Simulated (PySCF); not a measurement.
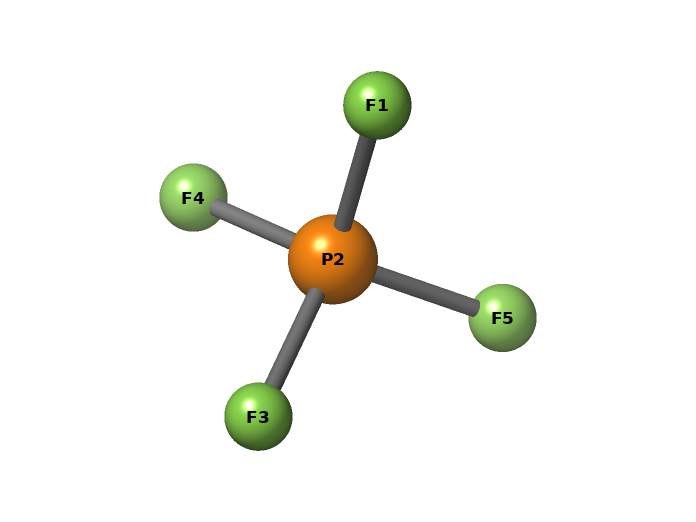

Charge +1, singlet. Computed geometry: GFN2-xTB optimisation. No frequency run is at hand to confirm it as a minimum. Method: B3LYP/pcJ-1 indirect spin-spin coupling, non-relativistic, gas phase (PySCF 2.14.0). Isotopes: 19F, 31P.

Give the spin–spin coupling constants of these pairs, with the number of bonds between them: F1/P2, P2/F5, P2/F3, P2/F4, F1/F4, F1/F5, F1/F3, F3/F5, F3/F4.

```csv
pair,bonds apart,J (Hz)
"F1, P2",1,−1938.5
"P2, F5",1,−1938.8
"P2, F3",1,−1939.1
"P2, F4",1,−1938.9
"F1, F4",2,−298.0
"F1, F5",2,−298.0
"F1, F3",2,−298.1
"F3, F5",2,−298.2
"F3, F4",2,−298.3
```

Density functionals are unreliable for couplings to fluorine, so those rows may be far off.

The geometry is semi-empirical. Around P such bond lengths and angles can be off by a tenth of an ångström or more and by several degrees, and values that hang on the shape move with them.

The B3LYP/pcJ-1 indirect spin-spin coupling run behind this (5 atoms in its input) took 7.6 s (wall time) on one thread of Arm Neoverse V2, with a peak memory of 0.59 GiB. The host was shared with other jobs, which can slow a run.
